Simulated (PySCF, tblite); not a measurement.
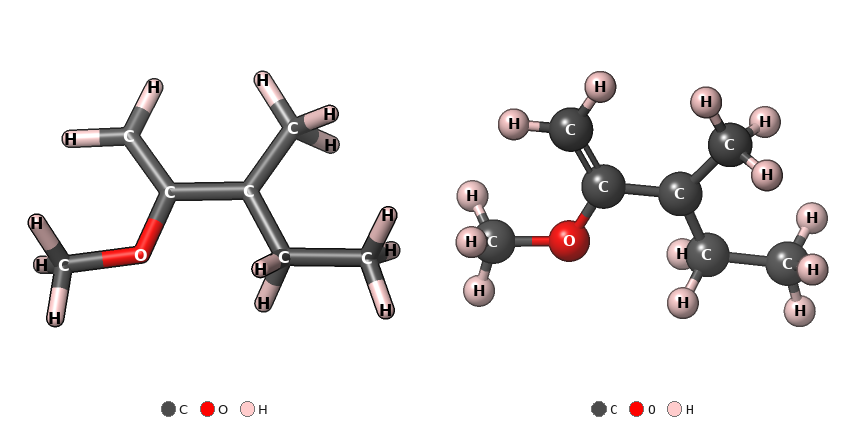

Both panels show the same species.

State: charge +1, singlet. The geometry was computed by an optimisation with GFN2-xTB. A GFN2-xTB frequency run at this geometry shows a minimum.

What is the molecular formula?

Answer. C7H13O(+), 21 atoms: 7 carbon, 13 hydrogen and 1 oxygen.

Give a SMILES string for it.

Answer. C=C(OC)[C+](C)CC

Does it have rings?

Answer. It has no ring.

The parts below concern this one geometry. Atoms keep their numbers from picture to picture.

Geometry

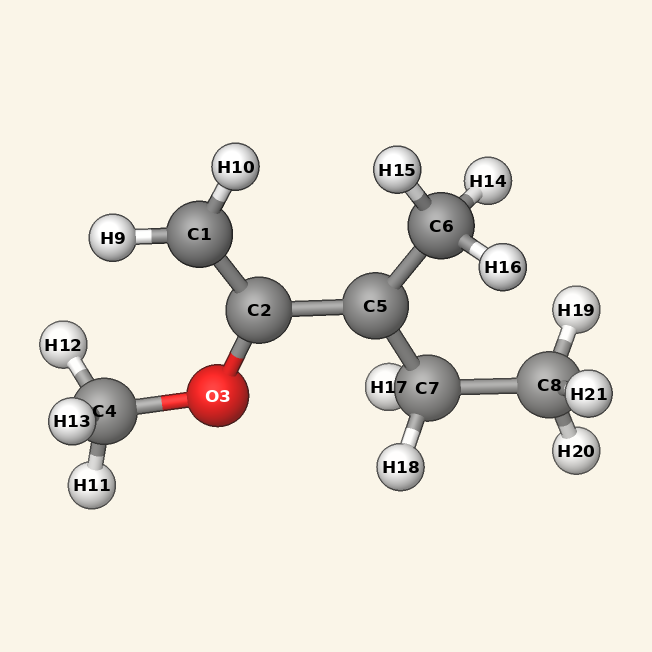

The atoms are numbered. A GFN2-xTB frequency run at this geometry shows a minimum.

Give these bond angles: C1–C2–O3, C1–C2–C5, C2–C1–H9, C2–C1–H10, C2–O3–C4, C2–C5–C6, C2–C5–C7, O3–C2–C5, O3–C4–H11, C5–C7–C8, C5–C7–H17, C6–C5–C7.

```tsv
angle	degrees
C1–C2–O3	124.7
C1–C2–C5	122.9
C2–C1–H9	121.7
C2–C1–H10	122.4
C2–O3–C4	119.5
C2–C5–C6	124.0
C2–C5–C7	116.6
O3–C2–C5	112.5
O3–C4–H11	105.2
C5–C7–C8	118.0
C5–C7–H17	107.7
C6–C5–C7	119.4
```

Electronic properties

A GFN2-xTB frequency run at this geometry shows a minimum. Properties computed with PBE0/pcSseg-1, gas phase (PySCF 2.14.0).

Predict the main results.

- HOMO energy (Kohn–Sham orbital): −12.11 eV
- LUMO energy (Kohn–Sham orbital): −8.34 eV
- HOMO–LUMO gap: 3.76 eV

NMR shielding

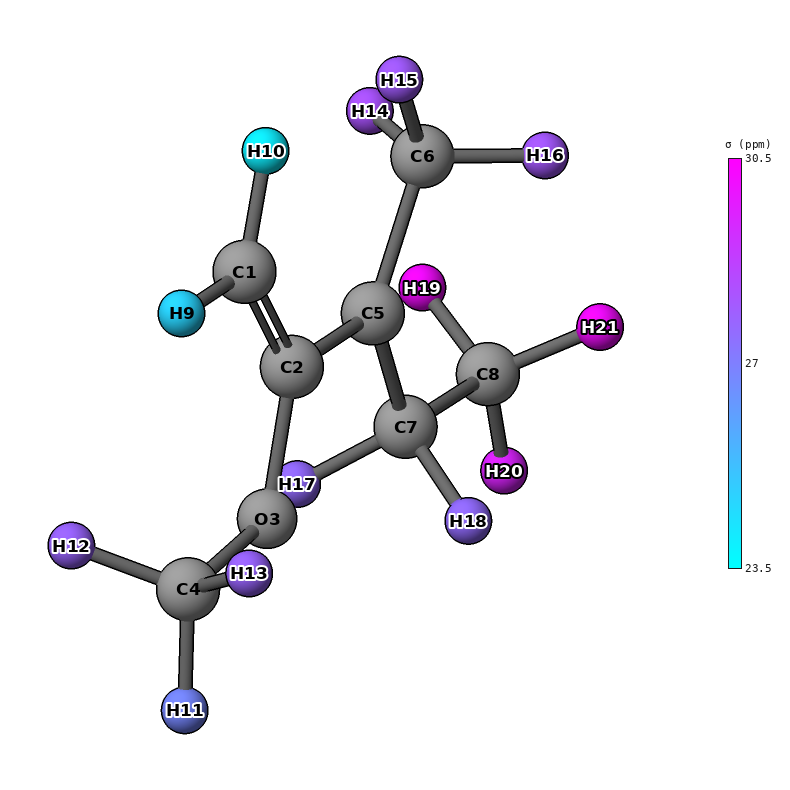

Atoms are coloured by their isotropic NMR shieldings (H only, the others grey). A GFN2-xTB frequency run at this geometry shows a minimum. Method: GIAO PBE0/pcSseg-1 NMR shielding, non-relativistic, gas phase (PySCF 2.14.0).

Which H atom is the most shielded (lowest chemical shift)?

Answer. H19, H21 (30.15 to 30.19 ppm).

Which H atom is the least shielded (highest chemical shift)?

Answer. H10 (23.94 ppm).

How wide is the range of H shifts?

Answer. 6.25 ppm.

Give the isotropic NMR shieldings of the H atoms atom by atom.

```json
{"atom": "H9", "σ (ppm)": "24.66"}
{"atom": "H10", "σ (ppm)": "23.94"}
{"atom": "H11", "σ (ppm)": "26.76"}
{"atom": "H12", "σ (ppm)": "27.73"}
{"atom": "H13", "σ (ppm)": "27.73"}
{"atom": "H14", "σ (ppm)": "28.18"}
{"atom": "H15", "σ (ppm)": "27.97"}
{"atom": "H16", "σ (ppm)": "28.06"}
{"atom": "H17", "σ (ppm)": "27.56"}
{"atom": "H18", "σ (ppm)": "27.54"}
{"atom": "H19", "σ (ppm)": "30.19"}
{"atom": "H20", "σ (ppm)": "29.50"}
{"atom": "H21", "σ (ppm)": "30.15"}
```

Charges

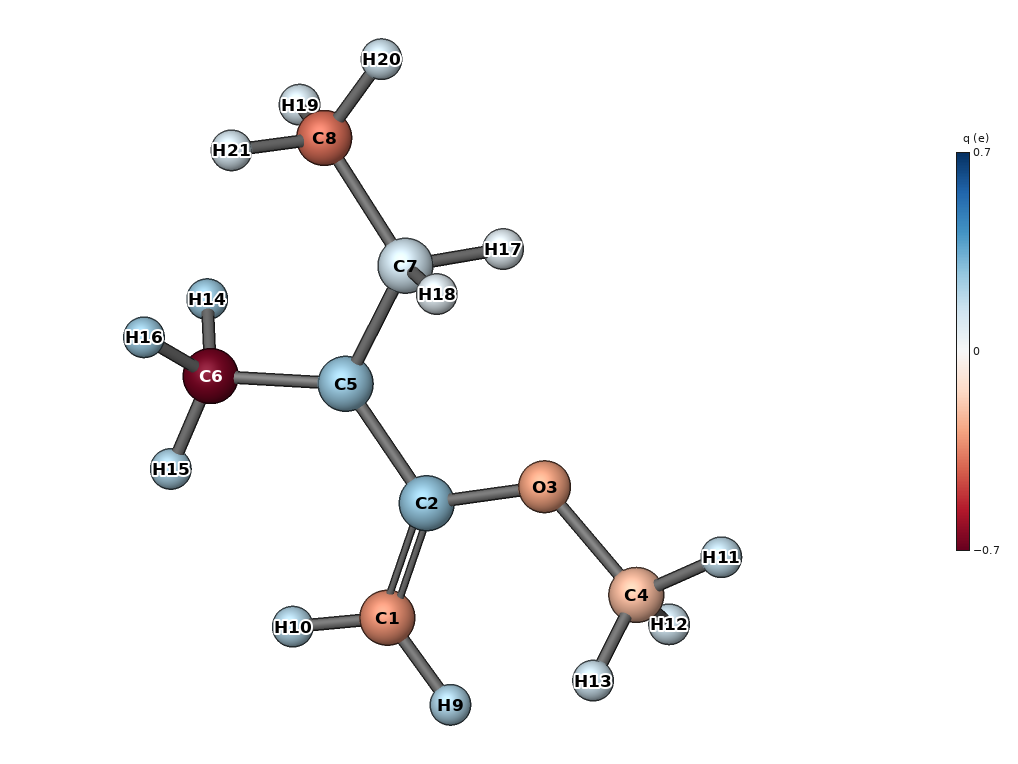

Atoms are coloured by their ESP-fitted charges. A GFN2-xTB frequency run at this geometry shows a minimum. Properties computed with PBE0/pcSseg-1, gas phase (PySCF 2.14.0).

Give the ESP-fitted charges atom by atom.

| atom | value (e) |
| --- | --- |
| C1 | −0.32 |
| C2 | 0.28 |
| O3 | −0.28 |
| C4 | −0.22 |
| C5 | 0.27 |
| C6 | −0.67 |
| C7 | 0.14 |
| C8 | −0.38 |
| H9 | 0.22 |
| H10 | 0.21 |
| H11 | 0.18 |
| H12 | 0.15 |
| H13 | 0.15 |
| H14 | 0.26 |
| H15 | 0.23 |
| H16 | 0.26 |
| H17 | 0.08 |
| H18 | 0.08 |
| H19 | 0.12 |
| H20 | 0.15 |
| H21 | 0.12 |

Quadrupole coupling

A GFN2-xTB frequency run at this geometry shows a minimum. Electric field gradients from the ground-state density, PBE0/pcSseg-1 (PySCF 2.14.0), non-relativistic apart from any core potentials.

Give the largest field-gradient component, the quadrupole coupling constant and the asymmetry for 17O at O3 (Q = −25.6 mb).

```csv
atom,V_zz (a.u.),e²qQ/h (MHz),η
O3,1.906,−11.46,0.58
```

One of the runs behind this, the PBE0/pcSseg-1 NMR shielding run (21 atoms in its input), took 35 s (wall time) on one thread (processor not recorded).
